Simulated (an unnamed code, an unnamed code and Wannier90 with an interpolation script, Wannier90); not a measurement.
# BN (Qingsongite): quasiparticle bands by Wannier interpolation, part 2 of 3

Aim: the G0W0 bands of BN (Qingsongite) along the symmetry lines, with the gap off the mesh.

unnamed code; LDA, Wannier functions and G0W0, plane waves, PAW. Known limits of the many-body steps: not at the basis limit.

So far. Step 2 (LDA bands): The gap is indirect, with the least direct gap 4.34 eV higher.

### Step 4. Wannier functions by Wannier90 (B:2s B:2p N:2p) on 10×10×10

Localised functions give a small Hamiltonian that interpolates between mesh points at no cost.

This step: maximally localised Wannier functions from the overlaps of LDA states (plane waves, PAW).

Contents of w.win:

```
num_iter = 1200
conv_tol = 1.0e-8
conv_window = 5
dis_num_iter = 4000
dis_conv_tol = 1.0e-8
dis_mix_ratio = 0.7
write_hr = true
use_ws_distance = false
num_print_cycles = 50
! dft wannier90 interface
! projections by site (counted from 0) and shell: 0 2S, 0 2P, 1 2P
! states of the run's bands (counted from 1): 1-9
num_bands = 9
num_wann  = 7
dis_win_min = 0.07
dis_win_max = 31.92
dis_froz_min = 0.07
dis_froz_max = 18.28
guiding_centres = true

begin unit_cell_cart
Ang
                      0.0                   1.8075                   1.8075
                   1.8075                      0.0                   1.8075
                   1.8075                   1.8075                      0.0
end unit_cell_cart

begin atoms_frac
B                        0.0                      0.0                      0.0
N                       0.75                     0.75                     0.75
end atoms_frac

mp_grid = 10 10 10

[... the mesh's points ...]
```

On the command line:

```console
OMP_NUM_THREADS=1 mpirun -n 8 wannier90.x w > wannier90.x.log
```

Numbers of over 12 decimals in the logs are rounded to 6 here.

What it wrote:

```text
TEM
                                    ------

                              Lattice Vectors (Ang)
                    a_1     0.000000   1.807500   1.807500
                    a_2     1.807500   0.000000   1.807500
                    a_3     1.807500   1.807500   0.000000

                   Unit Cell Volume:      11.81041  (Ang^3)

                        Reciprocal-Space Vectors (Ang^-1)
                    b_1    -1.738087   1.738087   1.738087
                    b_2     1.738087  -1.738087   1.738087
                    b_3     1.738087   1.738087  -1.738087

 *----------------------------------------------------------------------------*
 |   Site       Fractional Coordinate          Cartesian Coordinate (Ang)     |
 +----------------------------------------------------------------------------+
 | b    1   0.00000   0.00000   0.00000   |    0.00000   0.00000   0.00000    |
 | n    1   0.75000   0.75000   0.75000   |    2.71125   2.71125   2.71125    |
 *----------------------------------------------------------------------------*
                                ------------
                                K-POINT GRID
                                ------------

             Grid size = 10 x 10 x 10      Total points = 1000

 *---------------------------------- MAIN ------------------------------------*
 |  Number of Wannier Functions               :                 7             |
 |  Number of Objective Wannier Functions     :                 7             |
 |  Number of input Bloch states              :                 9             |
 |  Output verbosity (1=low, 5=high)          :                 1             |
 |  Timing Level (1=low, 5=high)              :                 1             |
 |  Optimisation (0=memory, 3=speed)          :                 3             |
 |  Length Unit                               :               Ang             |
 |  Post-processing setup (write *.nnkp)      :                 F             |
 |  Using Gamma-only branch of algorithms     :                 F             |
 *----------------------------------------------------------------------------*
 *------------------------------- WANNIERISE ---------------------------------*
 |  Total number of iterations                :              1200             |
 |  Number of CG steps before reset           :                 5             |
 |  Trial step length for line search         :             2.000             |
 |  Convergence tolerence                     :         0.100E-07             |
 |  Convergence window                        :                 5             |
 |  Iterations between writing output         :                50             |
 |  Iterations between backing up to disk     :               100             |
 |  Write r^2_nm to file                      :                 F             |
 |  Write xyz WF centres to file              :                 F             |
 |  Write on-site energies <0n|H|0n> to file  :                 F             |
 |  Use guiding centre to control phases      :                 T             |
 |  Use phases for initial projections        :                 F             |
 |  Iterations before starting guiding centres:                 0             |
 |  Iterations between using guiding centres  :                 1             |
 *----------------------------------------------------------------------------*
 *------------------------------- DISENTANGLE --------------------------------*
 |  Using band disentanglement                :                 T             |
 |  Total number of iterations                :              4000             |
 |  Mixing ratio                              :             0.700             |
 |  Convergence tolerence                     :         1.000E-08             |
 |  Convergence window                        :                 3             |
 *----------------------------------------------------------------------------*
 *-------------------------------- PLOTTING ----------------------------------*
 |  Plotting Hamiltonian in WF basis          :                 T             |
 *----------------------------------------------------------------------------*

 *---------------------------------- K-MESH ----------------------------------*
 +----------------------------------------------------------------------------+
 |                    Distance to Nearest-Neighbour Shells                    |
 |                    ------------------------------------                    |
 |          Shell             Distance (Ang^-1)          Multiplicity         |
 |          -----             -----------------          ------------         |
 |             1                   0.301046                      8            |
 |             2                   0.347617                      6            |
 |             3                   0.491605                     12            |
 |             4                   0.576458                     24            |
 |             5                   0.602091                      8            |
 |             6                   0.695235                      6            |
 |             7                   0.757615                     24            |
 |             8                   0.777296                     24            |
[...]
+----------------------------------------------------------------------------+
 |                              Energy  Windows                               |
 |                              ---------------                               |
 |                   Outer:    0.07000  to   31.92000  (eV)                   |
 |                   Inner:    0.07000  to   18.28000  (eV)                   |
 +----------------------------------------------------------------------------+
   Number of target bands to extract:    7

                   Unitarised projection of Wannier functions
                   ------------------------------------------
   A_mn = <psi_m|g_n> --> S = A.A^+ --> U = S^-1/2.A
   In dis_project... done
   Using an inner window (linner = T)
   In dis_proj_froz... done

                   Extraction of optimally-connected subspace
                   ------------------------------------------
 +---------------------------------------------------------------------+<-- DIS
 |  Iter     Omega_I(i-1)      Omega_I(i)      Delta (frac.)           |<-- DIS
 +---------------------------------------------------------------------+<-- DIS
       1       5.79859955       5.62543611       3.078E-02              <-- DIS
       2       5.65308254       5.56702361       1.546E-02              <-- DIS
       3       5.58259667       5.53537038       8.532E-03              <-- DIS
      50       5.46792839       5.46796899      -7.425E-06              <-- DIS
     100       5.46792078       5.46792262      -3.364E-07              <-- DIS
     150       5.46792246       5.46792254      -1.381E-08              <-- DIS

             <<<      Delta < 1.000E-08  over  3 iterations     >>>
             <<< Disentanglement convergence criteria satisfied >>>

        Final Omega_I     5.46792254 (Ang^2)

 +----------------------------------------------------------------------------+

 Writing checkpoint file w.chk... done

 *------------------------------- WANNIERISE ---------------------------------*
 +--------------------------------------------------------------------+<-- CONV
 | Iter  Delta Spread     RMS Gradient      Spread (Ang^2)            |<-- CONV
 +--------------------------------------------------------------------+<-- CONV

 ------------------------------------------------------------------------------
 Initial State
  WF centre and spread    1  ( -0.000000,  0.000000,  0.000000 )     1.52262130
  WF centre and spread    2  ( -0.000000,  0.000000,  0.000000 )     1.36369101
  WF centre and spread    3  ( -0.000000,  0.000000,  0.000000 )     1.36369101
  WF centre and spread    4  (  0.000000,  0.000000, -0.000000 )     1.36369101
  WF centre and spread    5  (  2.711250,  2.711250,  2.711250 )     0.80473664
  WF centre and spread    6  (  2.711250,  2.711250,  2.711250 )     0.80473664
  WF centre and spread    7  (  2.711250,  2.711250,  2.711250 )     0.80473664
  Sum of centres and spreads (  8.133750,  8.133750,  8.133750 )     8.02790427

      0     0.803E+01     0.0000000000        8.0279042685       0.42  <-- CONV
        O_D=      0.0437701 O_OD=      2.5162116 O_TOT=      8.0279043 <-- SPRD
 ------------------------------------------------------------------------------
 Cycle:      1
  WF centre and spread    1  ( -0.000000,  0.000000,  0.000000 )     1.45562292
  WF centre and spread    2  ( -0.000000,  0.000000,  0.000000 )     1.33980838
  WF centre and spread    3  ( -0.000000,  0.000000,  0.000000 )     1.33980838
[...]
Sum of centres and spreads (  8.133750,  8.133750,  8.133750 )     7.77029765

      1    -0.258E+00     0.1162459397        7.7702976465       0.43  <-- CONV
        O_D=      0.0505286 O_OD=      2.2518465 O_TOT=      7.7702976 <-- SPRD
 Delta: O_D=  0.6758444E-02 O_OD= -0.2643651E+00 O_TOT= -0.2576066E+00 <-- DLTA
 ------------------------------------------------------------------------------
 Cycle:     50
[...]
Sum of centres and spreads (  8.133750,  8.133750,  8.133750 )     7.53171209

     50    -0.925E-09     0.0000140242        7.5317120945       0.83  <-- CONV
        O_D=      0.0497193 O_OD=      2.0140703 O_TOT=      7.5317121 <-- SPRD
 Delta: O_D= -0.3691954E-07 O_OD=  0.3599492E-07 O_TOT= -0.9246142E-09 <-- DLTA
 ------------------------------------------------------------------------------

             <<<     Delta < 1.000E-08  over  5 iterations     >>>
             <<< Wannierisation convergence criteria satisfied >>>

 Final State
[...]
WF centre and spread    3  ( -0.000000,  0.000000,  0.000000 )     1.31936959
  WF centre and spread    4  ( -0.000000,  0.000000, -0.000000 )     1.31936959
  WF centre and spread    5  (  2.711250,  2.711250,  2.711250 )     0.71575955
  WF centre and spread    6  (  2.711250,  2.711250,  2.711250 )     0.71575955
  WF centre and spread    7  (  2.711250,  2.711250,  2.711250 )     0.71575955
  Sum of centres and spreads (  8.133750,  8.133750,  8.133750 )     7.53171209

         Spreads (Ang^2)       Omega I      =     5.467922538
        ================       Omega D      =     0.049719259
                               Omega OD     =     2.014070298
    Final Spread (Ang^2)       Omega Total  =     7.531712095
 ------------------------------------------------------------------------------

 Writing checkpoint file w.chk... done

 *---------------------------------------------------------------------------*
 |                               PLOTTING                                    |
 *---------------------------------------------------------------------------*

 All done: wannier90 exiting
```

This step gave:

| Quantity | Value |
| --- | --- |
| gauge-invariant spread | 5.468 Å² |
| diagonal spread | 0.04972 Å² |
| off-diagonal spread | 2.014 Å² |
| total spread | 7.532 Å² |
| disentanglement steps | 158 |
| r.m.s. interpolation error | 0.004745 eV |
| r.m.s. error near the gap | 0.007322 eV |

Near the gap the model misses directly solved bands by 7.3 meV r.m.s. and by 31 meV at most in the window tested. This tests the starting bands, not the corrections carried with them.

Wannier functions, by row:

```csv
function,x (Å),y (Å),z (Å),spread (Å²),nearest atom,distance (Å)
1,0,0,0,1.426,B1,0
2,0,0,0,1.319,B1,0
3,0,0,0,1.319,B1,0
4,0,0,0,1.319,B1,0
5,2.711,2.711,2.711,0.716,N2,0
6,2.711,2.711,2.711,0.716,N2,0
7,2.711,2.711,2.711,0.716,N2,0
```

Frozen up to 7.36 eV; above it the model need not follow the bands. The electronic bands at the labelled points (eV, zero at the valence-band top):

```csv
point,band 2,band 3,band 4,band 5,band 6,band 7,band 8
Γ,0.00,0.00,0.00,8.70,8.70,8.70,10.41
X,-8.88,-4.92,-4.92,4.36,12.61,17.69,17.69
U,-8.07,-7.72,-4.09,6.84,14.49,15.64,16.61
jump to K,-8.07,-7.72,-4.09,6.84,14.49,15.64,16.61
Γ,0.00,0.00,0.00,8.70,8.70,8.70,10.41
L,-10.71,-1.95,-1.95,10.20,10.58,10.58,15.01
W,-7.50,-7.02,-6.56,9.44,13.21,14.67,17.42
X,-8.88,-4.92,-4.92,4.36,12.61,17.69,17.69
```

The same for Kohn-Sham, solved directly:

```csv
point,band 2,band 3,band 4,band 5,band 6,band 7,band 8
Γ,0.00,0.00,0.00,8.70,8.70,8.70,10.41
X,-8.88,-4.92,-4.92,4.36,9.17,17.69,17.69
U,-8.07,-7.72,-4.09,6.81,12.78,15.64,16.51
K,-8.07,-7.72,-4.09,6.81,12.78,15.64,16.51
Γ,0.00,0.00,0.00,8.70,8.70,8.70,10.41
L,-10.71,-1.95,-1.95,10.20,10.58,10.58,15.01
W,-7.50,-7.02,-6.56,9.44,13.22,14.26,14.66
X,-8.88,-4.92,-4.92,4.36,9.17,17.69,17.69
```

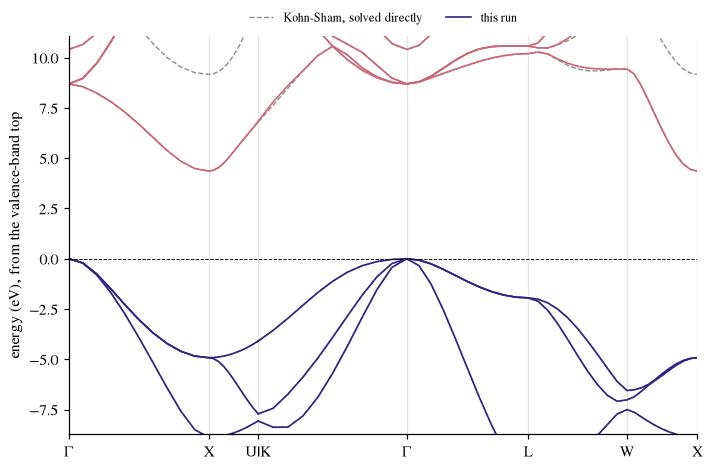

Electronic bands along the path; lines of filled and empty bands in two colours; dashed: Kohn-Sham, solved directly.

### Step 5. G0W0 at every point of the mesh: 10×10×10 mesh, 54 empty bands, screening to 160 eV

Now the one-shot GW correction: screening in the RPA, then the self-energy of the levels asked for.

This step: G0W0 on LDA, plane waves, PAW.

Contents of input.yaml:

```yaml
crystal:
  lattice:
    - [0.0, 1.8075, 1.8075]
    - [1.8075, 0.0, 1.8075]
    - [1.8075, 1.8075, 0.0]
  atoms:
    - { symbol: B, position: [0.0, 0.0, 0.0] }
    - { symbol: "N", position: [0.75, 0.75, 0.75] }
kpoints:
  mp_grid: { grid: [10, 10, 10] }
hamiltonian:
  xc: lda
scf:
  occupations: { method: fixed }
gw:
  n_empty_bands: 54
  ecut_chi: 160.0
  qp_bands: [v3, c1]
  screening: { model: contour_deformation }
```

On the command line:

```console
dft run input.yaml --threads 12 --pin off --max-ram 22118MiB --backend cpu --events-out ev --progress --plain --runs-dir out
```

What it wrote:

```text
[...]
Crystal: 2 atoms, lattice volume = 11.810 Å³
Basis set: ecut = 420 eV, 259 PW (Γ)
Bands: 8, of which v1, the nominal top of the filled ones, is band 4 counted from 1 (3 counted from 0)
Symmetry: 24 space group operations
[...]
k-points: 47 of 1000 (time reversal used)
[...]
SCF iter   1: F=—  HF=-526.458222 eV  |F-HF|=—  |Δ(HF+E_count)|=         —  Δρ=7.34e-3  dr2=4.63e-3  ethr=1.77e-3  ⟨swp⟩=3.8  Hψ=2144  notcnv=0  defer=73
[...]
SCF iter   6: F=-526.456775 eV  HF=-526.456775 eV  |F-HF|=2.41e-11  |Δ(HF+E_count)|=   1.30e-8  Δρ=2.98e-6  dr2=3.65e-10  ethr=1.25e-9  ⟨swp⟩=4.0  Hψ=1402  notcnv=0
SCF 1 converged in 6 iterations: F = -526.456775 eV  dr2 = 3.65e-10
[...]
G₀W₀ screening: q 1/47
[... further progress lines ...]
[...]
SCF converged after 6 iterations
Free energy (F): -526.456775 eV
[...]
Internal energy: -526.456775 eV  (E = F + TS)
E sigma→0 (E₀):  -526.456775 eV
Fermi energy:    10.922507 eV
[...]
--- Band table (eV; the first three rows and the last of 47) ---
[...]
--- G₀W₀: contour deformation, 6 samples at zero and on the imaginary axis and 3 off it, 1000 q-points, 54 empty bands' worth ---
  eigenvalues of the whole cell's RPA ε∞ on this k-mesh (on a slab, of 1 + 4πα/V) = 4.4156, 4.4156, 4.4156; static W/v taken at q = 0 is 0.226470
  bands read: the sum over 58 bands ends inside a degenerate multiplet in 2 slots, whose members it reads at an even weight; the widest, k=5: bands 58 to 59 (counted from 1) at 1/2 each
    ik  band        ε_KS         Σx   Σc(E_QP)       V_xc       Z   E_QP_lin       E_QP  E_QP is
     0     2     10.9225   -22.8083     2.6324   -19.4752  0.8249    10.2199    10.2218  root
     0     3     10.9225   -22.8083     2.6324   -19.4752  0.8249    10.2199    10.2218  root
     0     4     10.9225   -22.8083     2.6324   -19.4752  0.8249    10.2199    10.2218  root
     0     5     19.6195    -8.0031    -5.5098   -15.0837  0.8379    21.2022    21.1904  root
     1     2      9.6649   -22.5268     2.8812   -18.8045  0.8221     8.8207     8.8239  root
     1     3     10.6676   -22.6888     2.6732   -19.2931  0.8245     9.9431     9.9451  root
     1     4     10.6676   -22.6888     2.6732   -19.2931  0.8245     9.9431     9.9451  root
     1     5     19.9179    -8.6077    -5.5217   -15.6052  0.8354    21.4043    21.3936  root
     2     2      6.9623   -22.5339     3.6025   -17.8234  0.8115     5.8470     5.8543  root
     2     3     10.0943   -22.5352     2.7955   -18.9647  0.8233     9.3168     9.3194  root
     2     4     10.0943   -22.5352     2.7955   -18.9647  0.8233     9.3168     9.3194  root
     2     5     20.3459    -9.2612    -5.5852   -16.1846  0.8323    21.6933    21.6840  root
     3     2      4.0076   -22.8041     4.4961   -16.9969  0.7920     2.6802     2.6966  root
     3     3      9.5146   -22.4959     2.9476   -18.7175  0.8216     8.6807     8.6838  root
[...]
45     5     20.3023    -8.8037    -5.4122   -15.6071  0.8330    21.7036    21.6935  root
    46     2      3.0653   -23.1486     4.8884   -16.8053  0.7828     1.5879     1.6104  root
    46     3      4.3152   -22.2009     4.2809   -16.6601  0.7972     3.0418     3.0554  root
    46     4      4.5004   -21.1144     3.9223   -16.0419  0.8026     3.3398     3.3502  root
    46     5     19.5518    -8.8423    -5.3057   -15.4724  0.8352    20.8850    20.8763  root
```

The job ended after 98 s (12 threads; peak memory 0.35 GiB; 5.3 min of CPU time).

This step gave:

* bands summed: 58
* RPA ε∞ on this mesh (eigenvalues): 4.416, 4.416, 4.416
* plane waves in the screening matrix: 59
* q-points in the mesh: 1000
* G0W0 gap on the mesh: 6.016 eV
* k of the valence top: 0, 0, 0
* k of the conduction bottom: 0, -0.5, -0.5
* starting gap on the mesh: 4.361 eV
* Z at the valence top: 0.8249
* Z at the conduction bottom: 0.8524
* least direct G0W0 gap on the computed points: 10.97 eV

The gap on the mesh goes from 4.36 eV to 6.02 eV, a correction of +1.66 eV. Between the two edge states, bare exchange in place of the xc potential would open the gap by 8.88 eV, and correlation takes back 7.23 eV.

(Part 2 of 3 ends here.)

[Paths, hosts, dates, memory and timing lines, banners, echoed tables and standing remarks are left out of the program output.]

[Logs are printed without paths, hosts, clocks, repeated set-up lines and the standing remarks that a program may print on its own settings, such as how far it seeks lower states.]

[Runs of the session that timed out or met a known fault of the program may be left out.]

[Hosts, paths, dates, database ids (printed as entryN), source tags and the programs' standing remarks are cut or masked in the printed files.]
